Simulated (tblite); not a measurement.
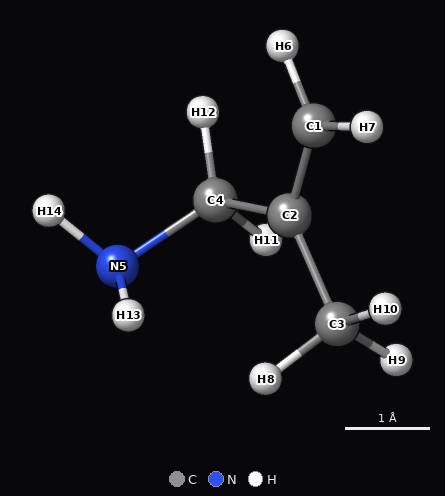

Figure 1. The starting structure (ball-and-stick view, seen at a tilt; atoms are numbered from 1 in the order of the input).

## Run report: C₄H₉N, geometry relaxation

C₄H₉N (2-methylallylamine), SMILES C=C(C)CN, computed with GFN2-xTB geometry optimisation, gas phase (tblite 0.8.0).

Input:
```
{"job": {"xc": "GFN2-xTB", "basis": "xTB", "kind": "relax"}, "charge": 0, "multiplicity": 1}
C     -0.844600     1.280200     0.618400
C     -0.365200     0.144700     0.230400
C     -1.219500    -0.928400    -0.266200
C      1.119100    -0.047100     0.405700
N      1.790600    -0.375100    -0.790900
H     -0.242100     2.053000     1.012600
H     -1.927800     1.539600     0.518800
H     -0.850200    -1.154900    -1.271300
H     -1.291100    -1.827000     0.371400
H     -2.289200    -0.443900    -0.348800
H      1.220000    -1.030000     1.039400
H      1.527000     0.785800     0.959100
H      1.013000    -0.487500    -1.484400
H      2.357300     0.488800    -1.082800
```

The first line tells a small driver script what to run in tblite; the rest is the geometry in Å.

Machine: 1 CPU thread, shared host.

Launch command:
```bash
OMP_NUM_THREADS=1 python <driver script> task.json out
```

Log:
```
step      E/eV     max force
  0    -435.42017    3.498
  1    -435.84619    2.135
  2    -435.91794    1.375
  3    -435.97383    0.568
  4    -436.02793    0.412
  5    -436.04290    0.371
  6    -436.05501    0.270
  7    -436.06303    0.237
  8    -436.06904    0.178
  9    -436.07268    0.182
 10    -436.07631    0.172
 11    -436.08070    0.223
 12    -436.08601    0.258
 13    -436.09165    0.200
 14    -436.09721    0.175
 15    -436.10249    0.185
 16    -436.10709    0.202
 17    -436.11077    0.180
 18    -436.11410    0.162
 19    -436.11792    0.168
 20    -436.12242    0.224
 21    -436.12689    0.183
 22    -436.13099    0.196
 23    -436.13552    0.244
 24    -436.14216    0.275
 25    -436.15140    0.357
 26    -436.16100    0.329
 27    -436.15253    0.774
 28    -436.17236    0.186
 29    -436.17546    0.161
 30    -436.18074    0.193
 31    -436.18391    0.223
 32    -436.18717    0.147
 33    -436.18974    0.101
 34    -436.19180    0.091
 35    -436.19331    0.089
 36    -436.19435    0.073
 37    -436.19499    0.058
 38    -436.19528    0.053
 39    -436.19547    0.035
 40    -436.19564    0.030
 41    -436.19585    0.028
 42    -436.19596    0.025
 43    -436.19606    0.022
 44    -436.19616    0.029
 45    -436.19627    0.026
 46    -436.19635    0.016
 47    -436.19638    0.014
 48    -436.19640    0.014
 49    -436.19642    0.014
 50    -436.19644    0.012
 51    -436.19646    0.010
 52    -436.19647    0.008
 53    -436.19648    0.008
 54    -436.19649    0.009
 55    -436.19650    0.008
 56    -436.19651    0.006
 57    -436.19651    0.007
 58    -436.19652    0.007
 59    -436.19653    0.008
 60    -436.19655    0.009
 61    -436.19656    0.009
 62    -436.19656    0.010
 63    -436.19657    0.009
 64    -436.19658    0.010
 65    -436.19659    0.011
 66    -436.19660    0.008
 67    -436.19660    0.007
 68    -436.19661    0.008
 69    -436.19661    0.011
 70    -436.19663    0.013
 71    -436.19664    0.015
 72    -436.19667    0.018
 73    -436.19669    0.019
 74    -436.19673    0.018
 75    -436.19676    0.013
 76    -436.19679    0.011
 77    -436.19681    0.013
 78    -436.19684    0.014
 79    -436.19687    0.013
 80    -436.19690    0.018
 81    -436.19695    0.019
 82    -436.19701    0.023
 83    -436.19708    0.029
 84    -436.19717    0.023
 85    -436.19723    0.023
 86    -436.19729    0.021
 87    -436.19734    0.019
 88    -436.19738    0.018
 89    -436.19740    0.008
 90    -436.19740    0.024
 91    -436.19742    0.010
 92    -436.19743    0.005
 93    -436.19744    0.004
 94    -436.19744    0.004
```

Trajectory as extended XYZ (Å, eV, eV/Å), 12 frames, from step=0 to step=94:
```
14
Properties=species:S:1:pos:R:3:forces:R:3 step=0 energy=-435.42017
C    -0.8446    1.2802    0.6184   -2.4760   1.9270   0.1540
C    -0.3652    0.1447    0.2304    1.2110  -0.3980   0.9240
C    -1.2195   -0.9284   -0.2662   -2.1890   0.3240  -0.7880
C     1.1191   -0.0471    0.4057   -0.9350  -2.5750   2.1750
N     1.7906   -0.3751   -0.7909    0.8110   1.7780  -2.6000
H    -0.2421    2.0530    1.0126    0.3900   0.6230   0.2340
H    -1.9278    1.5396    0.5188    0.9980  -0.2740   0.1790
H    -0.8502   -1.1549   -1.2713   -0.4710  -0.5700   0.1050
H    -1.2911   -1.8270    0.3714    0.2690   0.5190  -0.4090
H    -2.2892   -0.4439   -0.3488    1.7490  -1.2600  -0.0480
H     1.2200   -1.0300    1.0394   -0.0540   1.4350  -0.2950
H     1.5270    0.7858    0.9591    0.3020   0.0600   0.1170
H     1.0130   -0.4875   -1.4844    1.3390   0.0230   0.1930
H     2.3573    0.4888   -1.0828   -0.9440  -1.6110   0.0610
14
Properties=species:S:1:pos:R:3:forces:R:3 step=8 energy=-436.06904
C    -0.8777    1.3515    0.6385    0.0120   0.0700   0.0060
C    -0.3772    0.1749    0.3006   -0.0690  -0.1260  -0.0860
C    -1.2472   -0.9032   -0.2856   -0.0220  -0.0270   0.0020
C     1.0945   -0.1165    0.4547    0.0650   0.0310  -0.1330
N     1.7802   -0.3388   -0.8282    0.0270  -0.0400   0.0770
H    -0.2564    2.1365    1.0394   -0.0850  -0.0110   0.0250
H    -1.9269    1.5688    0.5276    0.0100   0.0760   0.0080
H    -0.9035   -1.2194   -1.2741    0.0520   0.0770   0.1160
H    -1.2553   -1.7942    0.3458    0.0580   0.1220   0.0170
H    -2.2680   -0.5359   -0.3886    0.0560  -0.0740   0.0230
H     1.2431   -1.0131    1.0753   -0.1040  -0.0160  -0.1430
H     1.5663    0.7206    0.9790    0.0230  -0.0890  -0.0170
H     1.1066   -0.5044   -1.5675    0.0000  -0.0910   0.0530
H     2.3188    0.4714   -1.1054   -0.0230   0.0990   0.0510
14
Properties=species:S:1:pos:R:3:forces:R:3 step=17 energy=-436.11077
C    -0.8936    1.3964    0.6369    0.0660  -0.0610   0.0200
C    -0.3913    0.2247    0.2799   -0.0180  -0.1380  -0.0480
C    -1.2326   -0.8892   -0.2749   -0.0210  -0.0200   0.0000
C     1.0731   -0.1340    0.4288    0.0190   0.0560  -0.0410
N     1.8098   -0.3166   -0.8237   -0.0130   0.0080   0.0330
H    -0.2794    2.1669    1.0754   -0.0250   0.0000  -0.0710
H    -1.9438    1.6243    0.5290    0.0960  -0.0190   0.0030
H    -0.8558   -1.2154   -1.2468   -0.0510   0.0080   0.0740
H    -1.1847   -1.7460    0.4005    0.0110   0.0340  -0.0580
H    -2.2753   -0.6005   -0.3854    0.0510   0.0760  -0.0100
H     1.1391   -1.0863    0.9763   -0.0020   0.0970  -0.0120
H     1.5943    0.6378    0.9956   -0.0280  -0.0480   0.1710
H     1.1871   -0.6115   -1.5665    0.0230  -0.0610  -0.0070
H     2.2504    0.5474   -1.1140   -0.1070   0.0660  -0.0550
14
Properties=species:S:1:pos:R:3:forces:R:3 step=25 energy=-436.15140
C    -0.8711    1.4064    0.6217    0.0470   0.0520   0.0440
C    -0.3754    0.2316    0.2765   -0.1560  -0.2020  -0.2500
C    -1.2245   -0.8777   -0.2714   -0.1150  -0.1220  -0.0280
C     1.0757   -0.1481    0.4262    0.0610   0.0370   0.0630
N     1.8478   -0.2399   -0.8125   -0.0990   0.0600   0.1860
H    -0.2531    2.1857    1.0332    0.0280   0.0240   0.0120
H    -1.9202    1.6319    0.5279    0.0000   0.0180  -0.0490
H    -0.8648   -1.2342   -1.2429   -0.0160   0.1450   0.1450
H    -1.1730   -1.7272    0.4151   -0.0970   0.0510  -0.0700
H    -2.2633   -0.5701   -0.3813    0.0680  -0.0210   0.0110
H     1.0989   -1.1292    0.9045    0.1260  -0.2250  -0.0470
H     1.5680    0.5401    1.1070    0.2050   0.2300  -0.0270
H     1.3075   -0.7533   -1.5008    0.0790   0.0010  -0.0440
H     2.0449    0.6821   -1.1918   -0.1320  -0.0470   0.0560
14
Properties=species:S:1:pos:R:3:forces:R:3 step=34 energy=-436.19180
C    -0.8395    1.3919    0.6030    0.0060   0.0190   0.0220
C    -0.3709    0.1920    0.3017   -0.0330  -0.0240  -0.0810
C    -1.2515   -0.8820   -0.2682   -0.0020  -0.0360   0.0180
C     1.0924   -0.1640    0.4598   -0.0260  -0.0140  -0.0330
N     1.8469   -0.1687   -0.7874    0.0260  -0.0460   0.0150
H    -0.2063    2.1721    0.9901    0.0060  -0.0080   0.0530
H    -1.8820    1.6384    0.4851    0.0200   0.0380  -0.0440
H    -0.8917   -1.2133   -1.2442    0.0300   0.0370   0.0540
H    -1.2524   -1.7489    0.3922   -0.0090  -0.0190   0.0000
H    -2.2749   -0.5306   -0.3865    0.0570   0.0000   0.0260
H     1.1808   -1.1702    0.8816   -0.0030   0.0310   0.0680
H     1.5842    0.5475    1.1310   -0.0590  -0.0660  -0.0180
H     1.4304   -0.8217   -1.4440    0.0210   0.0660  -0.0110
H     1.8318    0.7555   -1.2029   -0.0350   0.0220  -0.0690
14
Properties=species:S:1:pos:R:3:forces:R:3 step=42 energy=-436.19596
C    -0.8332    1.3933    0.6002    0.0000   0.0100   0.0180
C    -0.3733    0.1892    0.3013   -0.0110  -0.0040  -0.0140
C    -1.2525   -0.8853   -0.2641    0.0000  -0.0080  -0.0020
C     1.0883   -0.1702    0.4586   -0.0040   0.0100  -0.0070
N     1.8470   -0.1557   -0.7878   -0.0120  -0.0040   0.0040
H    -0.1983    2.1640    1.0036    0.0230  -0.0040   0.0100
H    -1.8692    1.6575    0.4651    0.0010   0.0030  -0.0160
H    -0.8823   -1.2107   -1.2368   -0.0130  -0.0100   0.0040
H    -1.2570   -1.7535    0.3948    0.0130   0.0020   0.0020
H    -2.2737   -0.5314   -0.3818    0.0120  -0.0070  -0.0130
H     1.1795   -1.1747    0.8837    0.0060   0.0140  -0.0090
H     1.5728    0.5374    1.1364   -0.0030  -0.0080   0.0040
H     1.4606   -0.8245   -1.4461   -0.0110  -0.0010   0.0110
H     1.7888    0.7628   -1.2158   -0.0030   0.0060   0.0070
14
Properties=species:S:1:pos:R:3:forces:R:3 step=51 energy=-436.19646
C    -0.8308    1.3940    0.6009    0.0020   0.0050  -0.0020
C    -0.3749    0.1889    0.2994    0.0000  -0.0030  -0.0030
C    -1.2520   -0.8875   -0.2656    0.0030  -0.0030  -0.0010
C     1.0865   -0.1693    0.4595    0.0020   0.0010  -0.0020
N     1.8436   -0.1522   -0.7874   -0.0080  -0.0060  -0.0010
H    -0.1900    2.1570    1.0102    0.0030   0.0040   0.0000
H    -1.8632    1.6670    0.4577   -0.0020   0.0000   0.0010
H    -0.8829   -1.2179   -1.2370    0.0050  -0.0010   0.0020
H    -1.2526   -1.7523    0.3978   -0.0060   0.0000  -0.0010
H    -2.2737   -0.5366   -0.3866    0.0070  -0.0020   0.0020
H     1.1809   -1.1741    0.8824   -0.0010   0.0020   0.0000
H     1.5698    0.5377    1.1386   -0.0020  -0.0030   0.0030
H     1.4554   -0.8225   -1.4430   -0.0030  -0.0010  -0.0040
H     1.7812    0.7659   -1.2156   -0.0010   0.0070   0.0050
14
Properties=species:S:1:pos:R:3:forces:R:3 step=59 energy=-436.19653
C    -0.8295    1.3943    0.5998    0.0000   0.0010   0.0020
C    -0.3750    0.1882    0.3003    0.0010  -0.0080  -0.0010
C    -1.2510   -0.8887   -0.2654   -0.0020  -0.0010   0.0000
C     1.0861   -0.1698    0.4603    0.0070  -0.0010  -0.0010
N     1.8411   -0.1525   -0.7880   -0.0050  -0.0060   0.0010
H    -0.1875    2.1568    1.0084    0.0000   0.0020  -0.0010
H    -1.8617    1.6682    0.4571   -0.0040   0.0010  -0.0020
H    -0.8790   -1.2201   -1.2355    0.0000   0.0010   0.0050
H    -1.2547   -1.7536    0.3980    0.0020   0.0050   0.0020
H    -2.2721   -0.5375   -0.3889    0.0020   0.0000  -0.0030
H     1.1813   -1.1741    0.8839   -0.0020  -0.0010  -0.0030
H     1.5699    0.5379    1.1383    0.0000  -0.0040   0.0040
H     1.4485   -0.8189   -1.4453    0.0010   0.0060   0.0020
H     1.7810    0.7678   -1.2116    0.0010   0.0040  -0.0050
14
Properties=species:S:1:pos:R:3:forces:R:3 step=68 energy=-436.19661
C    -0.8284    1.3952    0.5982    0.0010   0.0000   0.0010
C    -0.3749    0.1879    0.3022    0.0010  -0.0010  -0.0020
C    -1.2499   -0.8895   -0.2637   -0.0020   0.0000   0.0000
C     1.0859   -0.1718    0.4611    0.0040  -0.0010  -0.0020
N     1.8385   -0.1491   -0.7885    0.0010  -0.0050   0.0020
H    -0.1857    2.1585    1.0043    0.0000   0.0010   0.0030
H    -1.8603    1.6698    0.4545   -0.0020   0.0000  -0.0030
H    -0.8727   -1.2237   -1.2306   -0.0020  -0.0050   0.0040
H    -1.2573   -1.7519    0.4030   -0.0010   0.0010   0.0000
H    -2.2701   -0.5383   -0.3941    0.0000   0.0030   0.0010
H     1.1804   -1.1785    0.8791   -0.0020   0.0000  -0.0020
H     1.5714    0.5313    1.1427   -0.0020   0.0010  -0.0010
H     1.4449   -0.8139   -1.4467    0.0020   0.0000  -0.0020
H     1.7755    0.7720   -1.2100    0.0020   0.0080   0.0000
14
Properties=species:S:1:pos:R:3:forces:R:3 step=76 energy=-436.19679
C    -0.8256    1.3943    0.5930   -0.0010   0.0010  -0.0010
C    -0.3726    0.1854    0.3026   -0.0100  -0.0020   0.0040
C    -1.2512   -0.8921   -0.2570   -0.0030  -0.0080  -0.0040
C     1.0875   -0.1774    0.4595   -0.0060   0.0040  -0.0010
N     1.8373   -0.1404   -0.7915    0.0100   0.0000   0.0040
H    -0.1861    2.1592    1.0008    0.0080   0.0000  -0.0060
H    -1.8569    1.6677    0.4413   -0.0010   0.0040   0.0100
H    -0.8648   -1.2480   -1.2121   -0.0010  -0.0050  -0.0080
H    -1.2762   -1.7428    0.4239   -0.0010   0.0000   0.0070
H    -2.2662   -0.5332   -0.4061    0.0010   0.0020  -0.0010
H     1.1814   -1.1893    0.8647   -0.0020   0.0030   0.0000
H     1.5736    0.5175    1.1487    0.0020   0.0010   0.0010
H     1.4353   -0.7911   -1.4587    0.0060   0.0050  -0.0070
H     1.7819    0.7883   -1.1978   -0.0020  -0.0050   0.0020
14
Properties=species:S:1:pos:R:3:forces:R:3 step=85 energy=-436.19723
C    -0.8201    1.3920    0.5814    0.0120   0.0030  -0.0010
C    -0.3723    0.1793    0.2985   -0.0170  -0.0100   0.0120
C    -1.2578   -0.9010   -0.2445   -0.0100  -0.0100  -0.0050
C     1.0873   -0.1874    0.4537   -0.0080   0.0000  -0.0080
N     1.8414   -0.1164   -0.7936    0.0040   0.0090   0.0010
H    -0.1727    2.1556    0.9788    0.0050   0.0130   0.0030
H    -1.8506    1.6714    0.4346    0.0110  -0.0080   0.0010
H    -0.8558   -1.3034   -1.1746    0.0060   0.0070   0.0020
H    -1.3185   -1.7234    0.4687   -0.0020   0.0050   0.0000
H    -2.2607   -0.5265   -0.4328   -0.0010  -0.0080   0.0010
H     1.1782   -1.2093    0.8331    0.0030  -0.0010  -0.0050
H     1.5726    0.4885    1.1625   -0.0110   0.0010  -0.0060
H     1.4413   -0.7453   -1.4827   -0.0010  -0.0020   0.0080
H     1.7849    0.8240   -1.1718    0.0090   0.0010  -0.0040
14
Properties=species:S:1:pos:R:3:forces:R:3 step=94 energy=-436.19744
C    -0.8155    1.3916    0.5767    0.0000   0.0000  -0.0010
C    -0.3739    0.1755    0.2982   -0.0030  -0.0010   0.0000
C    -1.2624   -0.9057   -0.2381   -0.0020  -0.0030  -0.0010
C     1.0857   -0.1920    0.4499   -0.0010   0.0000  -0.0010
N     1.8430   -0.1050   -0.7944    0.0000   0.0010   0.0000
H    -0.1646    2.1555    0.9685    0.0000   0.0000  -0.0010
H    -1.8456    1.6725    0.4321    0.0000   0.0020  -0.0010
H    -0.8498   -1.3263   -1.1553    0.0000   0.0010   0.0020
H    -1.3389   -1.7148    0.4887    0.0010   0.0000  -0.0020
H    -2.2603   -0.5282   -0.4460    0.0010   0.0000   0.0030
H     1.1780   -1.2185    0.8165    0.0010   0.0010  -0.0010
H     1.5675    0.4766    1.1677    0.0010  -0.0020   0.0010
H     1.4422   -0.7235   -1.4926    0.0000   0.0000   0.0020
H     1.7918    0.8404   -1.1605    0.0020   0.0000   0.0010
```

Key numbers:

| quantity | value |
| --- | --- |
| outcome | converged |
| total energy | −436.1974 eV |
| peak memory | 0.18 GiB |

Timing: the GFN2-xTB geometry optimisation behind this (14 atoms in its input) took 0.28 s of wall time on one thread of AMD EPYC 9B14. The machine was shared with other jobs, which can slow a run.
